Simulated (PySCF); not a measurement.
**BMe2(k2-BH4) (C2H10B2): what the electrons do**

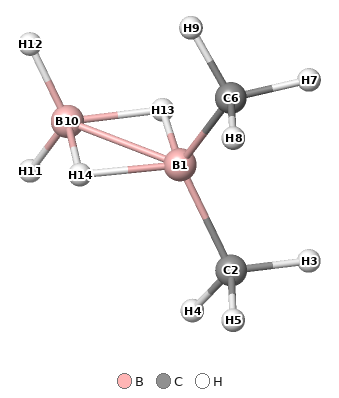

The molecule, with its atoms numbered as below. No frequency check shows the geometry to be a minimum.

Geometry (Å), atoms numbered from 1:

```
B1      -0.0094    0.0000    0.0011
C2       0.8304   -1.3618    0.0016
H3       1.4815   -1.4300   -0.8688
H4       0.2019   -2.2498   -0.0075
H5       1.4728   -1.4366    0.8726
C6       0.8029    1.3778   -0.0015
H7       1.4610    1.4484   -0.8721
H8       1.4522    1.4589    0.8692
H9       0.1568    2.2530    0.0073
B10     -1.8348   -0.0141   -0.0011
H11     -2.4295   -1.0313    0.0008
H12     -2.4496    0.9820   -0.0021
H13     -0.9628   -0.0106   -0.9576
H14     -0.9633   -0.0091    0.9569
```

Part 1: Bonding charge

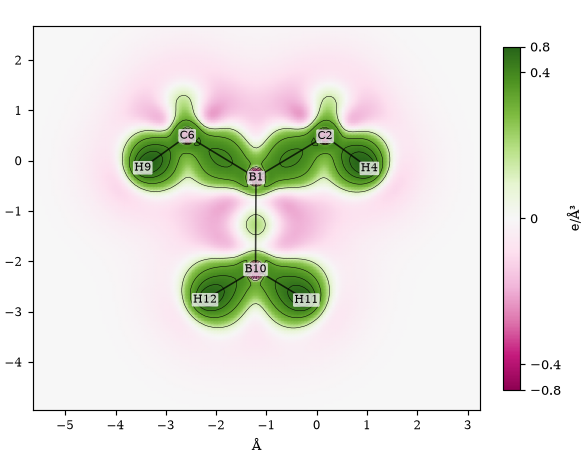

Deformation density (molecule less spherical, spin-averaged free atoms) in a plane through 8 of the atoms; colour scale in e/Å³, logarithmic beyond ±0.1; green: gain, pink: loss.

PySCF calculation, PBE0/aug-cc-pVDZ, gas phase; geometry: GFN2-xTB.

Q: How much density has each bond in this plane gained at its critical point, relative to the free atoms?

A: C6–H9 and C2–H4: +0.64 e/Å³ at the bond critical point (bond length 1.09 Å). B10–H12: +0.43 e/Å³ at the bond critical point (bond length 1.17 Å). B10–H11: +0.43 e/Å³ at the bond critical point (bond length 1.18 Å). B1–C6 and B1–C2: +0.39 e/Å³ at the bond critical point (bond length 1.60 Å). In all, 3.0 electrons gather in the regions of gain relative to the promolecule.

Q: Where do the Hirshfeld charges lie?

A: The highest Hirshfeld charge is on B1 (+0.14 e), the lowest on C2 and C6 (−0.19 e).

```
atom  charge (e)
  B1       +0.14
  C2       −0.19
  H3       +0.05
  H4       +0.04
  H5       +0.05
  C6       −0.19
  H7       +0.05
  H8       +0.05
  H9       +0.04
 B10       +0.02
 H11       −0.04
 H12       −0.04
 H13       +0.03
 H14       +0.03
```

Part 2: Bond critical points

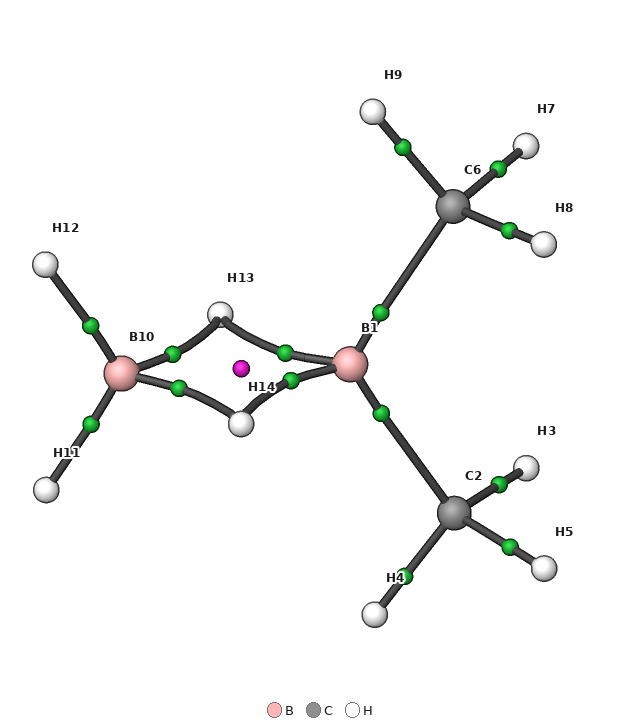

Molecular graph of the electron density (QTAIM): bond paths, bond critical points (green), ring points (magenta, if any); weak paths are dashed.

Q: How many critical points of each kind are there, and does the count close?

A: 14 nuclei, 14 bond, 1 ring and 0 cage critical points: 14 − 14 + 1 − 0 = 1, as the Poincaré–Hopf relation requires.

Q: Tabulate density, Laplacian, ellipticity and energy density at the bond critical points (atomic units).

A:
| bond | length (Å) | ρ (a.u.) | ∇²ρ (a.u.) | ε | H (a.u.) |
| --- | --- | --- | --- | --- | --- |
| C6–H9 (2 alike) | 1.088 | 0.272 | −0.95 | 0.02 | −0.288 |
| C2–H5 | 1.085 | 0.272 | −0.95 | 0.02 | −0.288 |
| C6–H8 (3 alike) | 1.089 | 0.269 | −0.93 | 0.02 | −0.283 |
| B10–H12 | 1.171 | 0.181 | −0.12 | 0.12 | −0.192 |
| B10–H11 | 1.178 | 0.179 | −0.14 | 0.12 | −0.191 |
| B1–C6 (2 alike) | 1.599 | 0.176 | −0.20 | 0.13 | −0.191 |
| B10–H13 (2 alike) | 1.294 | 0.122 | +0.17 | 0.27 | −0.106 |
| B1–H14 (2 alike) | 1.350 | 0.114 | +0.06 | 0.62 | −0.101 |

Q: What kind of interaction is B10–H13?

A: Polar or intermediate (positive Laplacian, negative energy density H): ρ = 0.122, ∇²ρ = +0.17, H = −0.106 a.u.

Part 3: Electrostatic potential

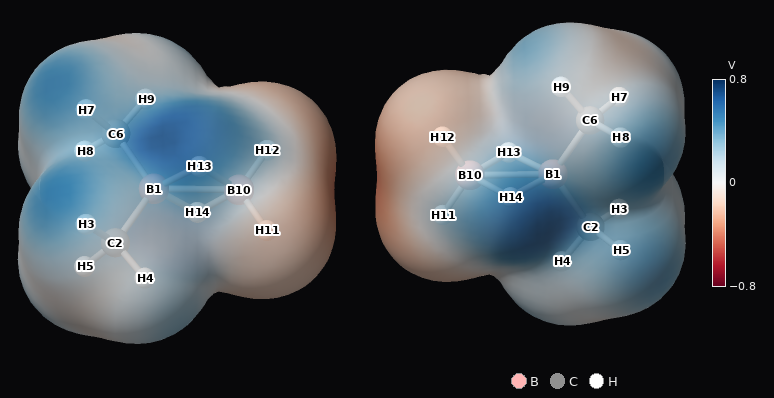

Electrostatic potential on the surface of electron density 0.001 a.u. (back view left, front view right).

Q: Where are the extremes of the potential on the surface?

A: Highest: 0.71 V, 1.5 Å from H14, and at like points elsewhere. Further maxima include 0.50 V, 1.3 Å from H7, and at like points elsewhere. Lowest: −0.38 V, 1.7 Å from H11. Further minima include −0.15 V, near H9 (1.72 Å) and H7 (1.93 Å), over C6 (2.0 Å), and at like points elsewhere; 0.00 V, near H3 (1.72 Å) and H5 (1.89 Å), over C2 (2.0 Å). The surface is sampled at points, so like sites can differ by a few per cent and only the strongest of them is named.

Q: What volume does the surface enclose, and what is the dipole moment?

A: About 118 Å³; the dipole moment is 0.8 D.

Part 4: Excited states

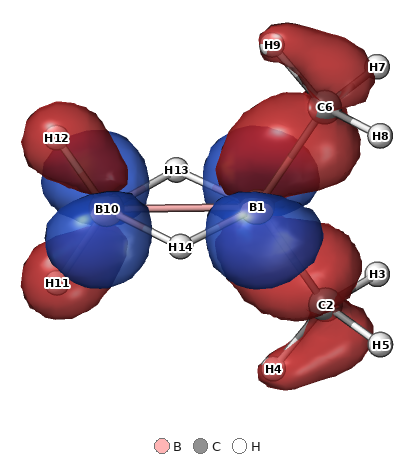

Unrelaxed difference density of S₁ less the ground state (TDA singlet states), ±0.04 e/Å³; blue: gain, red: loss.

Method: BHandHLYP/aug-cc-pVDZ; geometry: GFN2-xTB; program: PySCF.

Q: How does the charge move on excitation?

A: 0.74 e is displaced in all, of which about 0.4 e passes between atoms: C2 and C6 (0.15 e each) lose electrons and B10 (0.18 e) and B1 (0.10 e) gain them. The state: 7.32 eV (169 nm), f = 0.000 (dark); the leading pair carries 99 %; hole on C2 and C6 (20 % each), B1 (19 %) and B10 (11 %), electron on B1 and B10 (29 % each), H13 and H14 (7 % each) and H11 and H12 (5 % each); their centroids lie 0.6 Å apart.

The PySCF runs shown took 12 s and 4.6 min on 1 thread of Intel(R) Xeon(R) 6975P-C (Granite Rapids) (shared host).
